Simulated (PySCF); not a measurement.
The calculation's input:

```
{"job": {"kind": "uv", "xc": "B3LYP", "basis": "def2-SVPD", "ip": false, "nstates": 15}, "charge": 0, "multiplicity": 1}
Co    -0.001623     0.009796    -0.129136
C     -1.164835     0.297235     1.520779
C     -0.079677     1.216424     1.581811
C      1.108390     0.441394     1.532777
C      0.756770    -0.957076     1.541139
C     -0.647909    -1.046449     1.541563
H     -2.222149     0.563791     1.526547
H     -0.148256     2.301472     1.627900
H      2.125335     0.834428     1.546675
H      1.459908    -1.788762     1.543717
H     -1.240855    -1.959632     1.544711
P      1.539135     0.024339    -1.539473
H      2.698077    -0.793347    -1.355283
H      2.286254     1.207965    -1.852797
H      1.306492    -0.339826    -2.900147
P     -1.540544     0.002074    -1.540173
H     -1.303143    -0.350201    -2.903322
H     -2.313276     1.171348    -1.844331
H     -2.680885    -0.841534    -1.358359
```

Command:

```sh
OMP_NUM_THREADS=2 python probes_run.py task.json out
```

Geometry: PBE0-D3(BJ)/def2-SVP.

Method: B3LYP/def2-SVPD, SCF density, gas phase in PySCF 2.14.0.

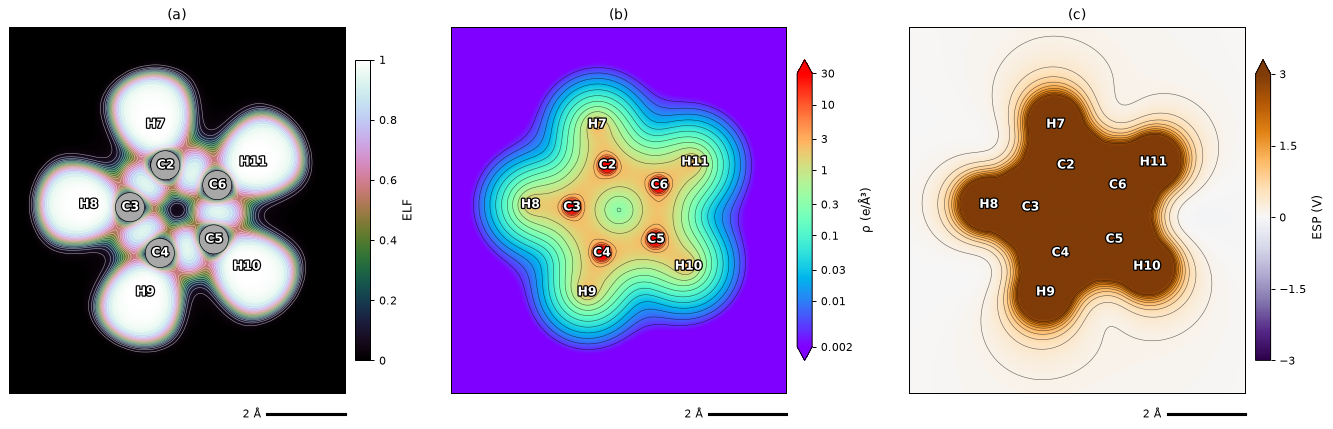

C₅H₁₁CoP₂ (SMILES [PH3]->[Co+]1234(<-[PH3])<-[cH]5[cH]->1[cH]->2[cH-]->3[cH]->45). (a) ELF; (b) total electron density; (c) molecular electrostatic potential on the plane of atoms C2, C6 and C5. Grey discs cover the atomic cores in the ELF map.

Q: What does the map show?

A: The plane passes through C and H nuclei.
C–C (1.41 Å): ρ is about 2 e/Å³ halfway; the ELF peaks at about 0.95 between the atoms; localised, covalent bonding.
C–H (1.09 Å): ρ at the midpoint is about 2 e/Å³; the ELF climbs to about 1 towards the hydrogen, as it does in any bond to H: a covalent bond by its length.
The potential has no marked negative region in this plane.

Time and hardware: the TDDFT B3LYP/def2-SVPD run behind this (19 atoms in its input) took 1.8 min on 2 threads of AMD EPYC 7B13, with a peak memory of 1.7 GiB. The host was shared, so the time is rough.
